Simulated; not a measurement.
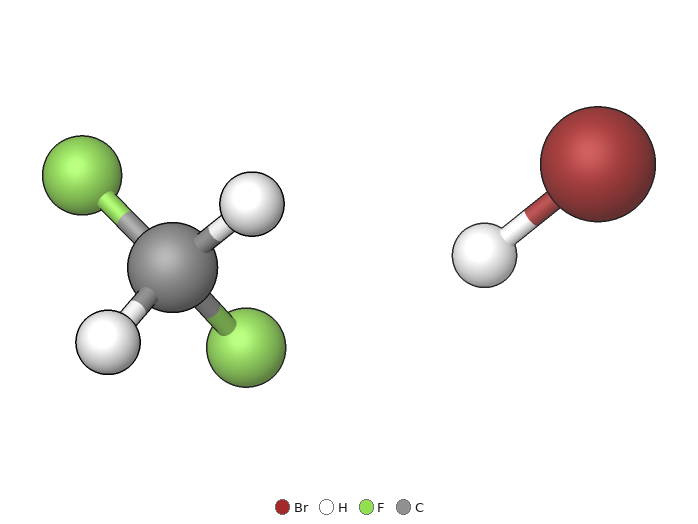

Figure made from data computed with an electronic-structure code.

Rendered structure (ball-and-stick style). Every bond is drawn as one stick, whatever its order.

Geometry: a pair of rigid molecules at a changed separation.

What does the picture show?

Formula CH3BrF2. SMILES: `Br.FCF`. Judged by distances it falls into 2 fragments: HBr, CH2F2. It has no ring. Among its groups: C–F bond. Coordination: 1 C tetrahedral.

The PBE-D4/def2-TZVPPD run behind this (7 atoms in its input) took 2.4 s of wall time on 4 threads of AMD EPYC 7R43. The host was shared with other jobs. The program was a development build.
